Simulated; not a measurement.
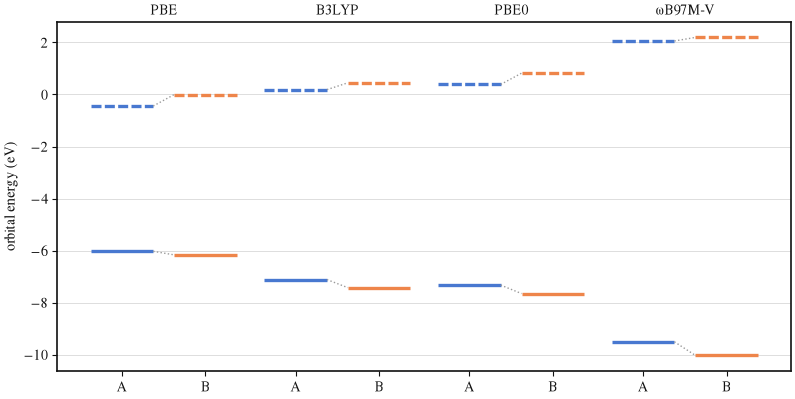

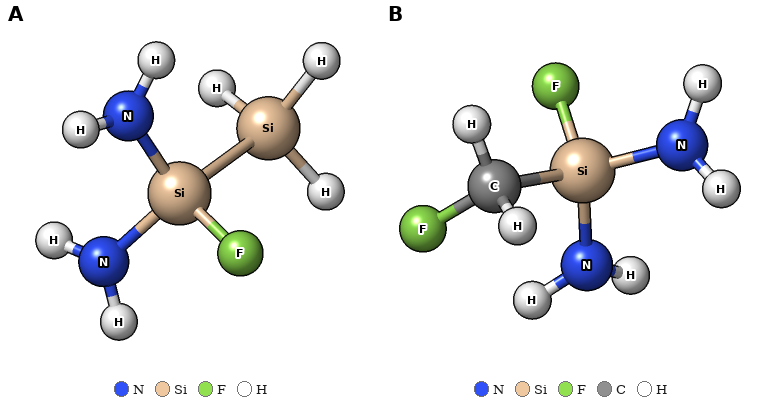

One change: A, Si₂N₂H₇F (SMILES N[Si](N)(F)[SiH3]), becomes B, CH₆F₂N₂Si (SMILES N[Si](N)(F)CF). SiH₃ on Si is replaced by CH₂F (bound through C). HOMO (solid) and LUMO (dashed) computed in def2-TZVPP at PBE0-D4/def2-TZVP geometries, both minima by their frequencies, gas phase. Empty levels above zero depend strongly on the basis.

What does the change do to HOMO and LUMO?

Answer. PBE: the HOMO falls by 0.14 eV, the LUMO rises by 0.44 eV, and the separation goes from 5.59 to 6.16 eV. B3LYP: the HOMO falls by 0.31 eV, the LUMO rises by 0.26 eV, and the separation goes from 7.30 to 7.88 eV. PBE0: the HOMO falls by 0.33 eV, the LUMO rises by 0.43 eV, and the separation goes from 7.71 to 8.47 eV. ωB97M-V: the HOMO falls by 0.52 eV, the LUMO rises by 0.14 eV, and the separation goes from 11.56 to 12.22 eV.

Do the functionals agree on the effect?

Answer. They agree on the direction for both levels; the HOMO shift lies between −0.52 and −0.14 eV and the LUMO shift between 0.14 and 0.44 eV, while the separations themselves differ by up to 6.1 eV between functionals.

Known limits of this run: one conformer of each flexible molecule.
